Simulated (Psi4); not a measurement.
**Si₂H₆O: property calculation**

- system: Si₂H₆O
- method: PBE/def2-TZVP, RKS (Psi4 1.11)

The geometry comes from this level: PBE0-D4/def2-TZVP.

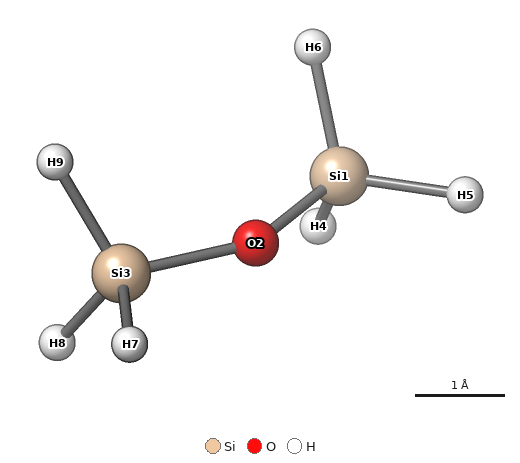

**Figure 1.** The structure (ball-and-stick view, seen at a tilt; atoms are numbered from 1 in the order of the input). Bond lengths as drawn: H–Si 1.48 to 1.49 Å and O–Si 1.63 Å.

**Input file (run.py)**
```python
import psi4

psi4.set_memory('1600 MB')
psi4.set_num_threads(1)
psi4.set_output_file('h6osi2.out', False)

geom = psi4.geometry("""
0 1
Si    -1.34225357     1.98923910    -1.73764097
O      0.80417295     0.17194618    -0.46370100
Si     1.46561489    -1.96306640     1.66626601
H     -3.37745081     0.42817415    -2.88307956
H     -0.11459299     3.53836099    -3.72317621
H     -2.46830357     3.67128433     0.21038321
H      4.20326113    -2.53814785     1.51179980
H     -0.01759335    -4.30026077     1.18822199
H      0.84714532    -0.99752973     4.23092672
units au
symmetry c1
""")

psi4.set_options({
    'basis': 'def2-TZVP',
    'puream': True,
    'scf_type': 'cd',
    'dft_radial_points': 99,
    'dft_spherical_points': 590,
    'cholesky_tolerance': 1e-05,
})

E, wfn = psi4.energy('pbe', return_wfn=True)
psi4.oeprop(wfn, 'DIPOLE', 'QUADRUPOLE', 'MULLIKEN_CHARGES', 'LOWDIN_CHARGES', title='PBE')
print(f'total energy {E:.8f} hartree = {E * 27.211386:.5f} eV')
```

Run as:
```bash
python run.py
```

**The program's output**
```
Psi4 1.11 release

   => Loading Basis Set <=

    Name: DEF2-TZVP
    Role: ORBITAL
    Keyword: BASIS

         ---------------------------------------------------------
                                   SCF
                              RKS Reference
                        1 Threads,   1525 MiB Core
         ---------------------------------------------------------

  ==> Geometry <==

    Molecular point group: c1
    Full point group: C1

    Geometry (in Bohr), charge = 0, multiplicity = 1:

       Center              X                  Y                   Z               Mass
    ------------   -----------------  -----------------  -----------------  -----------------
         SI          -1.539433061689     1.947149263585    -1.623859762252    27.976926534650
         O            0.606993458311     0.129856343585    -0.349919792252    15.994914619570
         SI           1.268435398311    -2.005156236415     1.780047217748    27.976926534650
         H           -3.574630301689     0.386084313585    -2.769298352252     1.007825032230
         H           -0.311772481689     3.496271153585    -3.609395002252     1.007825032230
         H           -2.665483061689     3.629194493585     0.324164417748     1.007825032230
         H            4.006081638311    -2.580237686415     1.625581007748     1.007825032230
         H           -0.214772841689    -4.342350606415     1.302003197748     1.007825032230
         H            0.649965828311    -1.039619566415     4.344707927748     1.007825032230

  Running in c1 symmetry.

  Rotational constants: A =      1.17031  B =      0.09971  C =      0.09820 [cm^-1]
  Rotational constants: A =  35084.94303  B =   2989.26809  C =   2943.99545 [MHz]
  Nuclear repulsion =  159.419028903609188

  Charge       = 0
  Multiplicity = 1
  Electrons    = 42
  Nalpha       = 21
  Nbeta        = 21

  ==> Algorithm <==

  SCF Algorithm Type is CD.
  DIIS enabled.
  MOM disabled.
  Fractional occupation disabled.
  Guess Type is SAD.
  Energy threshold   = 1.00e-06
  Density threshold  = 1.00e-06
  Integral threshold = 1.00e-12

  ==> Primary Basis <==

  Basis Set: DEF2-TZVP
    Blend: DEF2-TZVP
    Number of shells: 61
    Number of basis functions: 141
    Number of Cartesian functions: 156
    Spherical Harmonics?: true
    Max angular momentum: 3

  ==> DFT Potential <==

   => LibXC <=

    Version 7.1.2

   => Composite Functional: PBE <=

    PBE GGA Exchange-Correlation Functional

    Deriv               =              1
    GGA                 =           TRUE
    Meta                =          FALSE

    Exchange Hybrid     =          FALSE
    MP2 Hybrid          =          FALSE

   => Exchange Functionals <=

    1.0000     XC_GGA_X_PBE

   => Correlation Functionals <=

    1.0000     XC_GGA_C_PBE

   => LibXC Density Thresholds  <==

    XC_GGA_C_PBE:  1.00E-12
    XC_GGA_X_PBE:  1.00E-15

   => Molecular Quadrature <=

    Radial Scheme          =       TREUTLER
    Pruning Scheme         =           NONE
    Nuclear Scheme         =       TREUTLER

    Blocking Scheme        =         OCTREE
    BS radius alpha        =              1
    Pruning alpha          =              1
    Radial Points          =             99
    Spherical Points       =            590
    Total Points           =         500078
    Total Blocks           =           3572
    Max Points             =            256
    Max Functions          =            138
    Weights Tolerance      =       1.00E-15

  ==> Integral Setup <==
```

**Outcome**

```tsv
quantity	value
outcome	refused by the program
hardware	1 thread of AMD EPYC (Zen 5), 16 GiB of memory available, shared host
```

**What went wrong**

The program refused the input: “Fatal Error: Disk algorithm for CD JK not implemented.”

Time and hardware: the Psi4 run behind this (9 atoms in its input) lasted 1.1 s of wall time on one thread of AMD EPYC 9R45 (Zen 5). The machine was shared with other jobs.
